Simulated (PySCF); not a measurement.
CH$_{8}$NPSi$_{2}$: geometry relaxation

CH$_{8}$NPSi$_{2}$, SMILES [SiH3]N[C]P[SiH3], computed with PBE0-D3(BJ)/def2-SVP geometry optimisation, gas phase (PySCF 2.14.0).

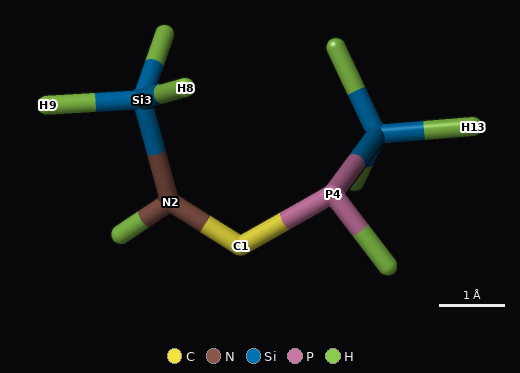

*The structure as given in the input (stick view, seen at a tilt; atoms are numbered from 1 in the order of the input).*

Bond lengths as drawn: C–N 1.29 Å, C–P 1.80 Å, H–N 1.01 Å, H–P 1.41 Å, H–Si 1.46 to 1.49 Å, N–Si 1.76 Å and P–Si 2.25 Å.

Key numbers

```tsv
quantity	value
outcome	converged
total energy	−1017.090673 hartree
dipole moment	2.80 D
point group	C1
hardware	1 CPU thread, shared host
wall time	3 min
peak memory	0.6 GiB
```

Input
```
{"job": {"xc": "PBE0", "basis": "def2-SVP", "d3": "d3bj", "grid": 2, "kind": "geom", "shake": 0.01}, "charge": 0, "multiplicity": 1}
C     -0.087142    -0.898040    -1.208751
N      1.016285    -1.055709    -0.550200
Si     2.074554     0.044287     0.322505
P     -0.750562     0.777431    -1.219694
Si    -2.005640     0.472289     0.617442
H      1.330637    -2.013283    -0.582321
H      1.561284     0.199839     1.680883
H      2.159713     1.301880    -0.419510
H      3.356077    -0.683374     0.350871
H     -1.829365     0.456478    -2.075747
H     -2.472882    -0.895297     0.865195
H     -1.160978     0.898442     1.762878
H     -3.181773     1.377686     0.463853
```

The first line tells a small driver script what to run in PySCF; the rest is the geometry in Å.

Launched with:
```bash
OMP_NUM_THREADS=1 python <driver script> task.json out
```

Output
```
step   0  E = -1017.08184291  max force = 0.023586
step   1  E = -1017.08796376  max force = 0.002485
step   2  E = -1017.08789414  max force = 0.003045
step   3  E = -1017.08851170  max force = 0.003724
step   4  E = -1017.08884931  max force = 0.003612
step   5  E = -1017.08959538  max force = 0.004671
step   6  E = -1017.09008255  max force = 0.004439
step   7  E = -1017.09031455  max force = 0.002707
step   8  E = -1017.09048475  max force = 0.000741
step   9  E = -1017.09054668  max force = 0.000690
step  10  E = -1017.09059318  max force = 0.000935
step  11  E = -1017.09065020  max force = 0.000566
step  12  E = -1017.09066832  max force = 0.000489
step  13  E = -1017.09067305  max force = 0.000388
optimisation converged
```

Trajectory as extended XYZ (Å, eV, eV/Å), 14 frames, from step=0 to step=13
```
13
Properties=species:S:1:pos:R:3:forces:R:3 step=0 energy=-27676.20664
C    -0.0871   -0.8980   -1.2087   -1.2128  -0.3421  -1.0756
N     1.0163   -1.0557   -0.5502    0.5194  -0.5428   0.3595
Si    2.0745    0.0443    0.3225    0.5467   0.0558   0.2223
P    -0.7506    0.7774   -1.2197   -0.2179   0.5189  -0.1792
Si   -2.0056    0.4723    0.6174    0.0829   0.6075   0.0379
H     1.3306   -2.0133   -0.5823    0.4265  -0.6059   0.0587
H     1.5613    0.1998    1.6809   -0.1420   0.2514   0.5488
H     2.1597    1.3019   -0.4195    0.0327   0.4331  -0.1423
H     3.3561   -0.6834    0.3509    0.3695  -0.0440   0.0795
H    -1.8294    0.4565   -2.0758   -0.2785   0.1109  -0.1599
H    -2.4729   -0.8953    0.8652   -0.1102  -0.5111  -0.0296
H    -1.1610    0.8984    1.7629   -0.0041   0.0417   0.2075
H    -3.1818    1.3777    0.4638   -0.0121   0.0265   0.0724
13
Properties=species:S:1:pos:R:3:forces:R:3 step=1 energy=-27676.37320
C    -0.0528   -0.9816   -1.2987   -0.0385   0.0741  -0.0809
N     1.0324   -1.1458   -0.5569    0.0737  -0.0770   0.0320
Si    2.0776   -0.0192    0.3881    0.0498   0.1278   0.0779
P    -0.7422    0.7233   -1.2908   -0.0762  -0.0669  -0.0852
Si   -1.9115    0.5798    0.6410   -0.0081  -0.0561  -0.0052
H     1.4102   -2.0954   -0.6107   -0.0279   0.0166  -0.0079
H     1.5401    0.2176    1.7583   -0.0353  -0.0420  -0.0186
H     2.1691    1.2758   -0.3401   -0.0101  -0.0492  -0.0249
H     3.4022   -0.6996    0.4783   -0.0252   0.0012   0.0000
H    -1.8969    0.4287   -2.0839    0.0846   0.0465   0.0990
H    -2.3858   -0.8230    0.8521   -0.0213   0.0479   0.0597
H    -1.0734    0.9917    1.8062    0.0397  -0.0134  -0.0250
H    -3.0800    1.5032    0.5378   -0.0053  -0.0096  -0.0210
13
Properties=species:S:1:pos:R:3:forces:R:3 step=2 energy=-27676.37130
C    -0.0361   -1.0044   -1.3833    0.0357   0.0962  -0.1088
N     1.0237   -1.1704   -0.6045    0.0572   0.0634   0.0418
Si    1.9502   -0.0124    0.4245    0.1330  -0.0602   0.0914
P    -0.7306    0.6960   -1.3601   -0.1011  -0.1566   0.0037
Si   -1.7835    0.5876    0.6401   -0.0636   0.0866   0.0073
H     1.4383   -2.1034   -0.6672   -0.0554  -0.0056  -0.0007
H     1.3100    0.1500    1.7603    0.0517  -0.0450  -0.0337
H     2.0060    1.2977   -0.2763   -0.0063  -0.0122  -0.0206
H     3.3017   -0.6219    0.5793    0.0161   0.0083   0.0055
H    -1.9228    0.3983   -2.0819    0.0053   0.0151   0.0031
H    -2.2556   -0.7999    0.9307    0.0003   0.0076   0.0262
H    -0.8617    1.0210    1.7319   -0.0547   0.0119  -0.0142
H    -2.9503    1.5174    0.5870   -0.0181  -0.0096  -0.0011
13
Properties=species:S:1:pos:R:3:forces:R:3 step=3 energy=-27676.38811
C    -0.0262   -0.9814   -1.3884    0.0443   0.1915  -0.0130
N     1.0436   -1.1320   -0.6172   -0.0191  -0.1154  -0.0593
Si    2.0099   -0.0325    0.4414   -0.0761  -0.0017  -0.0169
P    -0.7840    0.6913   -1.3716    0.0581  -0.1563   0.1360
Si   -1.8340    0.6042    0.6335    0.0208   0.0961  -0.0286
H     1.4513   -2.0656   -0.7041    0.0168  -0.0120   0.0203
H     1.3887    0.0811    1.7893    0.0141  -0.0052   0.0118
H     2.0761    1.2983   -0.2160   -0.0054   0.0316  -0.0075
H     3.3513   -0.6720    0.5517    0.0063   0.0029  -0.0065
H    -1.9687    0.3469   -2.0768   -0.0446  -0.0178  -0.0635
H    -2.2668   -0.7814    0.9832    0.0001  -0.0203   0.0062
H    -0.9229    1.1033    1.7047   -0.0047   0.0115   0.0203
H    -3.0293    1.4951    0.5508   -0.0105  -0.0050   0.0007
13
Properties=species:S:1:pos:R:3:forces:R:3 step=4 energy=-27676.39729
C    -0.0059   -0.9860   -1.4016    0.0846   0.1212  -0.0293
N     1.0675   -1.1500   -0.6384   -0.0621   0.0217  -0.0282
Si    1.9984   -0.0485    0.4489   -0.0334  -0.0459  -0.0388
P    -0.7834    0.6735   -1.3658    0.0198  -0.1858   0.0906
Si   -1.8373    0.6312    0.6395    0.0278   0.0735  -0.0216
H     1.4955   -2.0716   -0.7525   -0.0162  -0.0098   0.0093
H     1.3837   -0.0020    1.8031   -0.0084   0.0039   0.0202
H     2.0103    1.3033   -0.1705   -0.0161   0.0099   0.0044
H     3.3634   -0.6404    0.5323    0.0151   0.0117   0.0041
H    -1.9640    0.3150   -2.0746   -0.0221   0.0087  -0.0207
H    -2.2611   -0.7464    1.0316    0.0068  -0.0146   0.0002
H    -0.9364    1.1698    1.7007    0.0067   0.0109   0.0158
H    -3.0415    1.5076    0.5279   -0.0027  -0.0053  -0.0061
13
Properties=species:S:1:pos:R:3:forces:R:3 step=5 energy=-27676.41760
C     0.0477   -0.9880   -1.4703    0.0901   0.1059  -0.0571
N     1.1195   -1.1651   -0.7109   -0.0386   0.0879   0.0477
Si    1.9447   -0.0964    0.4861    0.0026  -0.0743  -0.0689
P    -0.8076    0.6169   -1.3824   -0.0503  -0.2402  -0.0297
Si   -1.8074    0.7019    0.6486    0.0252   0.0392   0.0182
H     1.6008   -2.0486   -0.8933   -0.0289  -0.0130   0.0081
H     1.3163   -0.2336    1.8278   -0.0318   0.0176   0.0259
H     1.8343    1.3011   -0.0154   -0.0174  -0.0148   0.0189
H     3.3586   -0.5657    0.5421    0.0074   0.0193   0.0079
H    -1.9895    0.1984   -2.0606    0.0113   0.0759   0.0496
H    -2.1802   -0.6475    1.1738    0.0164  -0.0047  -0.0102
H    -0.9035    1.3571    1.6414    0.0109   0.0062  -0.0003
H    -3.0447    1.5252    0.4941    0.0032  -0.0050  -0.0100
13
Properties=species:S:1:pos:R:3:forces:R:3 step=6 energy=-27676.43085
C     0.1231   -0.9706   -1.5668    0.0481   0.0730  -0.0550
N     1.1920   -1.1624   -0.8103    0.0057   0.1034   0.1107
Si    1.8662   -0.1704    0.5325    0.0308  -0.0535  -0.0733
P    -0.8460    0.5389   -1.4006   -0.0804  -0.2283  -0.1468
Si   -1.7589    0.7937    0.6568    0.0112  -0.0045   0.1060
H     1.7423   -1.9827   -1.0743   -0.0368  -0.0085  -0.0033
H     1.2179   -0.5395    1.8211   -0.0454   0.0377   0.0198
H     1.5994    1.2539    0.1852    0.0258  -0.0355   0.0165
H     3.3250   -0.4736    0.5994   -0.0039   0.0128   0.0073
H    -2.0312    0.0393   -2.0147    0.0335   0.1148   0.0637
H    -2.0374   -0.5015    1.3530    0.0083   0.0028  -0.0181
H    -0.8558    1.6033    1.5318    0.0000  -0.0076  -0.0133
H    -3.0477    1.5271    0.4674    0.0031  -0.0068  -0.0142
13
Properties=species:S:1:pos:R:3:forces:R:3 step=7 energy=-27676.43717
C     0.1257   -0.9582   -1.5774   -0.0684  -0.0043  -0.0144
N     1.1800   -1.1609   -0.8044    0.0338   0.0249   0.1270
Si    1.8668   -0.1539    0.5186    0.0208  -0.0463   0.0077
P    -0.8392    0.5474   -1.3967   -0.0583  -0.0646  -0.1392
Si   -1.7525    0.7687    0.6662    0.0328  -0.0216   0.0744
H     1.7054   -2.0062   -1.0382    0.0213   0.0436  -0.0541
H     1.1717   -0.4410    1.8053   -0.0201   0.0233  -0.0032
H     1.6723    1.2672    0.1188    0.0077  -0.0132   0.0070
H     3.3099   -0.5128    0.6327   -0.0088  -0.0018  -0.0009
H    -2.0301    0.0808   -2.0217    0.0323   0.0577   0.0401
H    -2.0423   -0.5420    1.3279    0.0082   0.0100  -0.0092
H    -0.8442    1.5500    1.5612   -0.0062  -0.0014  -0.0177
H    -3.0345    1.5165    0.4885    0.0050  -0.0064  -0.0175
13
Properties=species:S:1:pos:R:3:forces:R:3 step=8 energy=-27676.44180
C     0.1197   -0.9553   -1.5879   -0.0381   0.0115  -0.0007
N     1.1713   -1.1496   -0.8064   -0.0020  -0.0259   0.0189
Si    1.8544   -0.1575    0.5287    0.0037  -0.0013   0.0055
P    -0.8554    0.5410   -1.4171    0.0136  -0.0120  -0.0022
Si   -1.7318    0.7669    0.6642   -0.0014  -0.0020   0.0099
H     1.7067   -1.9854   -1.0504    0.0236   0.0226  -0.0148
H     1.1400   -0.4336    1.8075   -0.0109   0.0068  -0.0116
H     1.6866    1.2676    0.1345    0.0062   0.0091   0.0024
H     3.2909   -0.5351    0.6554   -0.0035  -0.0143   0.0001
H    -2.0551    0.0768   -2.0198    0.0051  -0.0032  -0.0007
H    -1.9975   -0.5430    1.3363    0.0086   0.0028  -0.0023
H    -0.8170    1.5631    1.5370   -0.0015   0.0081  -0.0046
H    -3.0239    1.4996    0.4989   -0.0033  -0.0023   0.0000
13
Properties=species:S:1:pos:R:3:forces:R:3 step=9 energy=-27676.44348
C     0.1295   -0.9403   -1.6112   -0.0131  -0.0264   0.0316
N     1.1783   -1.1381   -0.8260   -0.0074  -0.0353  -0.0308
Si    1.8390   -0.1718    0.5373   -0.0076   0.0165   0.0060
P    -0.8716    0.5301   -1.4252    0.0264   0.0355   0.0220
Si   -1.7173    0.7795    0.6683   -0.0154  -0.0046  -0.0061
H     1.7277   -1.9593   -1.0871    0.0257   0.0171  -0.0114
H     1.0946   -0.4637    1.7952   -0.0044   0.0073  -0.0075
H     1.6874    1.2617    0.1663    0.0104   0.0081  -0.0002
H     3.2705   -0.5598    0.6854   -0.0033  -0.0147   0.0030
H    -2.0709    0.0457   -2.0088   -0.0107  -0.0090  -0.0138
H    -1.9369   -0.5215    1.3728    0.0021  -0.0007   0.0033
H    -0.8099    1.6195    1.5066   -0.0001   0.0077  -0.0007
H    -3.0313    1.4735    0.5071   -0.0026  -0.0015   0.0046
13
Properties=species:S:1:pos:R:3:forces:R:3 step=10 energy=-27676.44475
C     0.1291   -0.9339   -1.6174    0.0012  -0.0310   0.0329
N     1.1781   -1.1330   -0.8325   -0.0099  -0.0186  -0.0481
Si    1.8358   -0.1744    0.5375   -0.0121   0.0154   0.0060
P    -0.8780    0.5306   -1.4266    0.0321   0.0336   0.0404
Si   -1.7138    0.7796    0.6722   -0.0139   0.0019  -0.0189
H     1.7343   -1.9471   -1.1011    0.0165   0.0068  -0.0084
H     1.0660   -0.4498    1.7834   -0.0003   0.0042  -0.0031
H     1.7181    1.2624    0.1666    0.0077   0.0057  -0.0044
H     3.2569   -0.5918    0.7052   -0.0023  -0.0091   0.0060
H    -2.0772    0.0413   -2.0055   -0.0156  -0.0106  -0.0157
H    -1.9086   -0.5206    1.3848   -0.0010  -0.0025   0.0064
H    -0.8128    1.6388    1.4979   -0.0003   0.0055   0.0022
H    -3.0391    1.4533    0.5162   -0.0022  -0.0014   0.0048
13
Properties=species:S:1:pos:R:3:forces:R:3 step=11 energy=-27676.44630
C     0.1319   -0.9272   -1.6253   -0.0045  -0.0240   0.0121
N     1.1843   -1.1294   -0.8467    0.0183   0.0093  -0.0254
Si    1.8326   -0.1788    0.5333   -0.0103   0.0020   0.0070
P    -0.8811    0.5303   -1.4194    0.0085   0.0177   0.0291
Si   -1.7138    0.7801    0.6820    0.0014   0.0028  -0.0145
H     1.7516   -1.9312   -1.1289   -0.0025  -0.0041  -0.0052
H     1.0193   -0.4233    1.7574    0.0032  -0.0005  -0.0007
H     1.7675    1.2604    0.1567    0.0047   0.0002  -0.0089
H     3.2349   -0.6395    0.7411   -0.0013   0.0012   0.0071
H    -2.0802    0.0389   -1.9977   -0.0087  -0.0029  -0.0092
H    -1.8775   -0.5171    1.4076   -0.0054   0.0001   0.0064
H    -0.8269    1.6675    1.4936   -0.0022  -0.0008   0.0038
H    -3.0537    1.4247    0.5271   -0.0013  -0.0010  -0.0015
13
Properties=species:S:1:pos:R:3:forces:R:3 step=12 energy=-27676.44679
C     0.1331   -0.9277   -1.6243   -0.0107  -0.0080  -0.0017
N     1.1897   -1.1306   -0.8521    0.0252   0.0156  -0.0010
Si    1.8356   -0.1787    0.5282   -0.0079  -0.0053   0.0004
P    -0.8782    0.5307   -1.4107   -0.0017   0.0006   0.0127
Si   -1.7187    0.7780    0.6878    0.0089   0.0031  -0.0057
H     1.7587   -1.9295   -1.1390   -0.0083  -0.0045  -0.0034
H     1.0044   -0.4047    1.7436    0.0010  -0.0015   0.0008
H     1.7925    1.2588    0.1411    0.0026  -0.0013  -0.0051
H     3.2293   -0.6555    0.7567    0.0002   0.0036   0.0045
H    -2.0772    0.0449   -1.9945   -0.0026  -0.0001  -0.0026
H    -1.8822   -0.5182    1.4154   -0.0036   0.0003   0.0031
H    -0.8382    1.6698    1.5019   -0.0026  -0.0024   0.0024
H    -3.0600    1.4181    0.5265   -0.0003  -0.0001  -0.0043
13
Properties=species:S:1:pos:R:3:forces:R:3 step=13 energy=-27676.44692
C     0.1356   -0.9283   -1.6248   -0.0110  -0.0019  -0.0034
N     1.1956   -1.1310   -0.8572    0.0200   0.0084   0.0080
Si    1.8366   -0.1799    0.5257   -0.0042  -0.0051  -0.0017
P    -0.8766    0.5283   -1.4047   -0.0060  -0.0005  -0.0020
Si   -1.7208    0.7785    0.6915    0.0063  -0.0012   0.0016
H     1.7649   -1.9284   -1.1477   -0.0052  -0.0011  -0.0012
H     0.9958   -0.4017    1.7353   -0.0002  -0.0006  -0.0003
H     1.7999    1.2567    0.1347    0.0012  -0.0002  -0.0007
H     3.2275   -0.6590    0.7663    0.0002   0.0017   0.0012
H    -2.0759    0.0451   -1.9907    0.0010   0.0002   0.0012
H    -1.8877   -0.5153    1.4228   -0.0020   0.0010   0.0002
H    -0.8442    1.6728    1.5069   -0.0006  -0.0017   0.0006
H    -3.0618    1.4174    0.5226    0.0004   0.0010  -0.0036
```

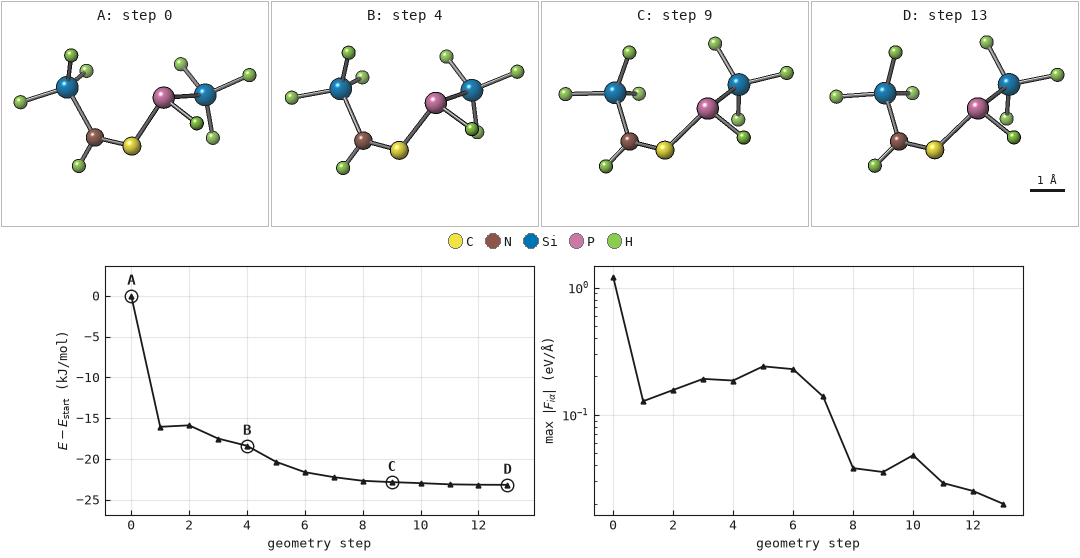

*Frames of the relaxation (ball-and-stick view, seen at a tilt) above the curves, on which the letters mark them (steps are counted from 0).*

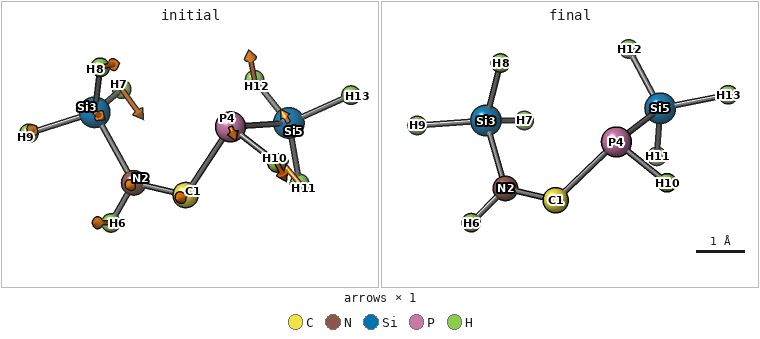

*Before (left) and after (right) the relaxation, at one scale (ball-and-stick view, seen at a tilt). The orange arrows give the displacements, at true length.*

The energy falls by 23.2 kJ/mol in 13 geometry steps. The largest force component goes from 1.2 to 0.02 eV/Å. The atom that moves furthest after the best rigid fit is H7 (0.85 Å). Largest moves by element: H 0.85 Å, C 0.49 Å, N 0.38 Å, Si 0.38 Å, P 0.36 Å. Among the contacts that change: N2–Si3 1.758 → 1.797 Å, C1–N2 1.295 → 1.324 Å, Si5–H11 1.466 → 1.496 Å, Si3–H7 1.460 → 1.490 Å. Among the angles that change: C1–P4–Si5 94.3° → 114.4°, N2–C1–P4 115.5° → 120.4°, P4–Si5–H12 105.9° → 110.6°. (Atoms are counted from 1 in the order of the input.)

Hardware: one thread of Arm Neoverse N1. The machine was shared with other jobs.
